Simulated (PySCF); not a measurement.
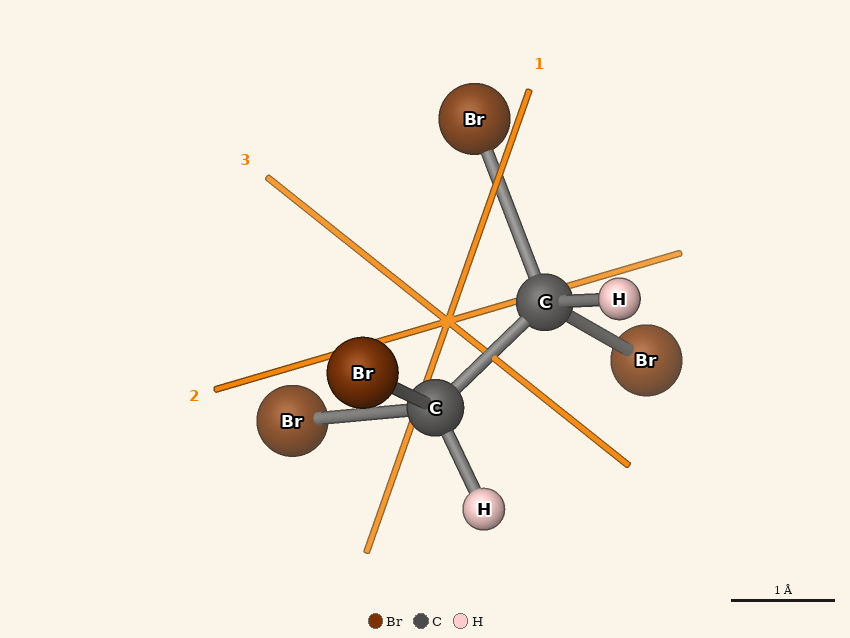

The three principal axes of inertia are drawn and numbered. Distant atoms are faded towards the background colour. The geometry was computed by an optimisation with PBE0-D3(BJ)/def2-SVP. No frequency run is at hand to confirm it as a minimum. Masses are those of the most abundant isotopes; constants are for the rigid equilibrium geometry.

Question: Which line is the a axis (least moment of inertia), which b and which c?

Answer: a is line 2, b is line 1, c is line 3; the moments are 728, 1119, 1341 u Å².

Question: What kind of rotor is it, and what are its rotational constants in MHz?

Answer: An asymmetric top (C2): A = 694, B = 452, C = 377 MHz. Ray's parameter κ is −0.53, nearer the prolate limit.

The PBE0-D3(BJ)/def2-SVP geometry optimisation behind this (8 atoms in its input) took 2.9 min of wall time on one thread of Intel Xeon Platinum 8175M, with a peak memory of 0.96 GiB. The host was shared, so the time is rough.
